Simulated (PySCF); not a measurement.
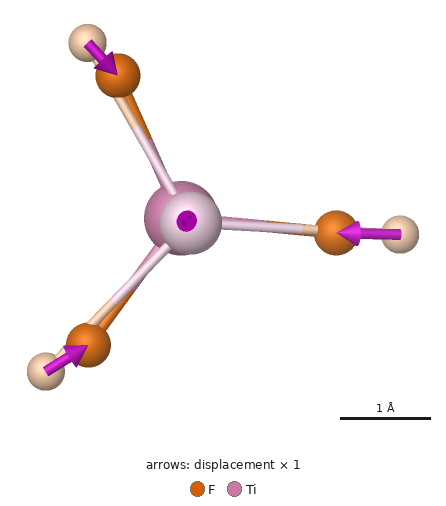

This is a relaxation of TiF3 (multiplicity 2). The starting structure is drawn faded, the final one solid; purple arrows show the displacements, at their true length. The two geometries are superimposed by the best rigid fit.

A ball-and-stick model, seen face on.

The start comes from GFN2-xTB. Its atoms were then displaced at random by about 0.03 Å.

These are results of PySCF, PBE0-D3(BJ)/def2-SVP geometry optimisation, gas phase, not measurements. 

**What happened in the run?**

Over 12 geometry steps the energy falls by 7.401 eV. An F atom moves most after the best rigid fit: 0.74 Å. Largest moves by element: F 0.74 Å, Ti 0.29 Å. Near-neighbour distances that change, for instance: F–Ti 2.448 → 1.755 Å, F–Ti 2.336 → 1.754 Å, F–Ti 2.316 → 1.754 Å. Among the angles between lasting bonds that change: F–Ti–F 105.6° → 119.5°, F–Ti–F 125.8° → 120.5°. The run took 58 s on 1 thread of AMD EPYC 9R45 96-Core Processor, with other jobs on the host.
